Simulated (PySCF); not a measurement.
**C₃H₁₂N₂Si: density, localisation and related maps**

```xyz
18

C    -1.1527    0.3522    1.1221
C    -0.7338    0.3549   -0.2537
C    -1.4852   -0.7240   -1.1504
Si    1.0741    0.1198   -0.2485
N     1.7455   -1.2243    0.5292
N     1.7407    1.5640    0.3779
H    -2.2118    0.6906    1.4055
H    -1.0113   -0.6864    1.5684
H    -0.4192    1.0233    1.6305
H    -0.9840    1.3101   -0.7661
H    -1.5136   -1.5787   -0.5274
H    -0.9264   -1.1490   -1.9891
H    -2.6065   -0.6582   -1.4534
H     1.5166   -0.3390   -1.7540
H     1.9768   -1.3883    1.5050
H     1.6788   -2.1986    0.3560
H     1.5696    2.3203   -0.3158
H     2.5278    1.3936    0.9306
```

Geometry: GFN2-xTB, MD frame at 250 fs, 600 K.

The calculation used PBE0/pcSseg-1, SCF density, gas phase, non-relativistic in PySCF 2.14.0.

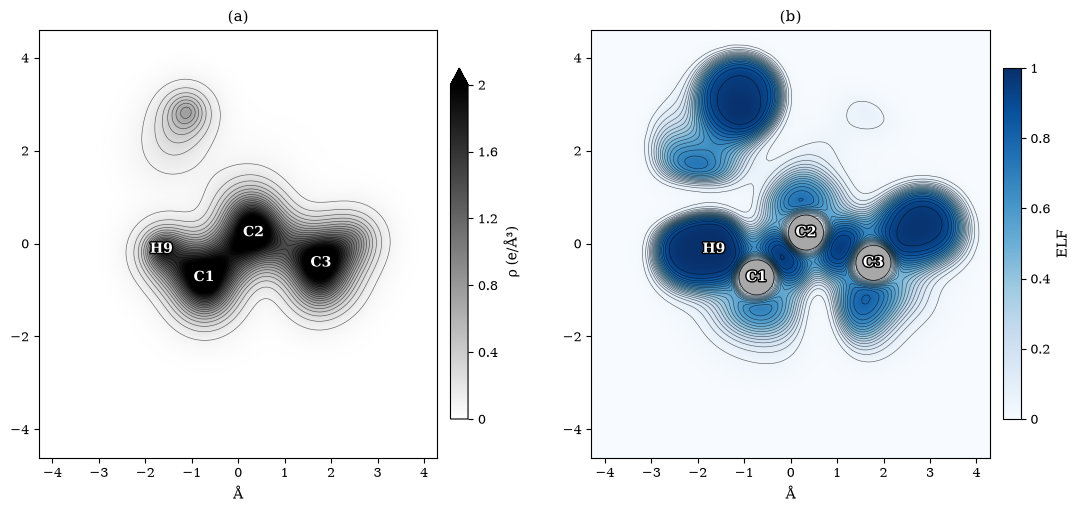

Figure 1. (a) electron density; (b) electron localisation function on the plane of atoms C1, C2 and C3. Grey discs cover the atomic cores in the ELF map.

Question: What does the map show?

Answer: The section cuts through C and H sites.
C–C (1.44 Å): ρ is about 1.9 e/Å³ halfway; the ELF peaks at about 0.95 between the atoms (localised, covalent bonding).
C–C (1.59 Å): the density is about 1.4 e/Å³ at the midpoint; the ELF peaks at about 0.95 between the atoms; a shared electron pair.

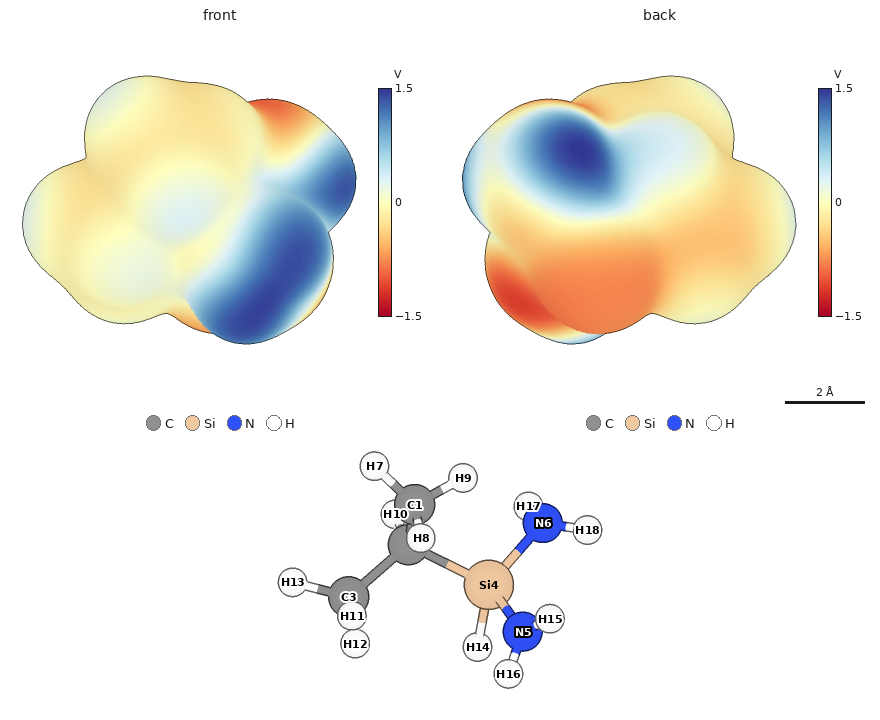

Figure 2. The electrostatic potential painted on the density surface at 0.001 e/bohr³, seen from the front and from behind; the colour scale runs from red (negative) to blue (positive). The bare structure is drawn below in the same view.

Question: Describe the electrostatic potential map.

Answer: The most negative region (about −1.1 V, or −25 kcal/mol for a unit charge) lies over N5, the most positive (about +1.4 V, or +32 kcal/mol for a unit charge) over H15, H16 and H17. N5 is a likely acceptor of a hydrogen bond.

Question: What dipole moment does the calculation give?

Answer: Its dipole moment is 1.49 D.

The PBE0/pcSseg-1 NMR shielding run behind this (18 atoms in its input) needed 74 s of wall time on one thread (processor not recorded).
